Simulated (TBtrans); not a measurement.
# Five atomic layers of ZnS(001), S-terminated, between Pt(100) leads: one junction, two ways to compute it

The conductance of five atomic layers of ZnS(001), S-terminated, between Pt(100) leads, counted for one cell of the surface net, at zero bias, for electrons of each energy, on one geometry (PBE, SIESTA), by DZP basis; SZP basis. SZ, SZP and DZP are atomic-orbital bases of growing size. To fit on one net, parts of the stack are strained in the plane by up to 3.0 %. Spin–orbit coupling is left out. Both spins are treated alike.

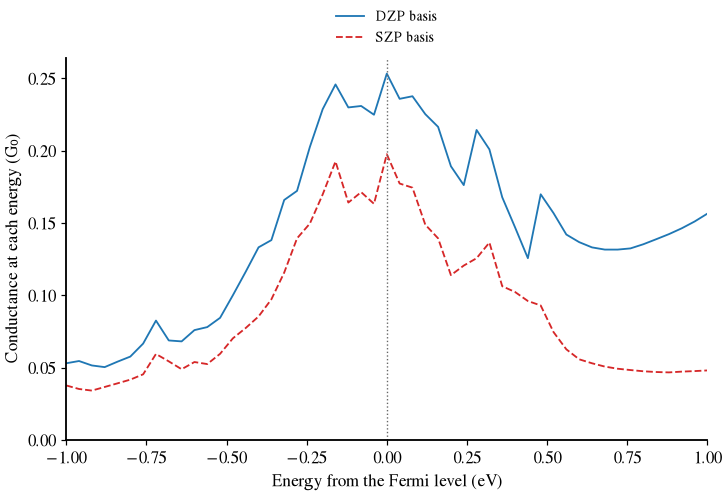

| run | conductance at the Fermi level (G₀ = 2e²/h) |
| --- | --- |
| DZP basis | 0.253 |
| SZP basis | 0.198 |

At the Fermi level the largest conductance, 0.253 G₀ (DZP basis), is 1.3 times the smallest, 0.198 G₀ (SZP basis). Over the whole window the curves differ from the first one by 0.06 (root mean square). The largest difference from the first one anywhere in the window is 0.11 G₀. Peaks and dips narrower than the step between energies can be missed or misdrawn. PBE makes the gap of a semiconductor too small, which as a rule lets too much through.

Measured cost of this study's runs, whether or not they are used above (TBtrans, transmission, PBE, Zn2Pt26S3, 31 atoms, k-mesh 8×8×2, transverse mesh 14×14), all on 4 MPI ranks of Arm Neoverse V1, shared host:

| basis | wall time |
| --- | --- |
| DZP | 8.2 min |
| SZP | 3 min |

Each time is that of one step. Some steps read the files of earlier runs, which need not all be listed here.
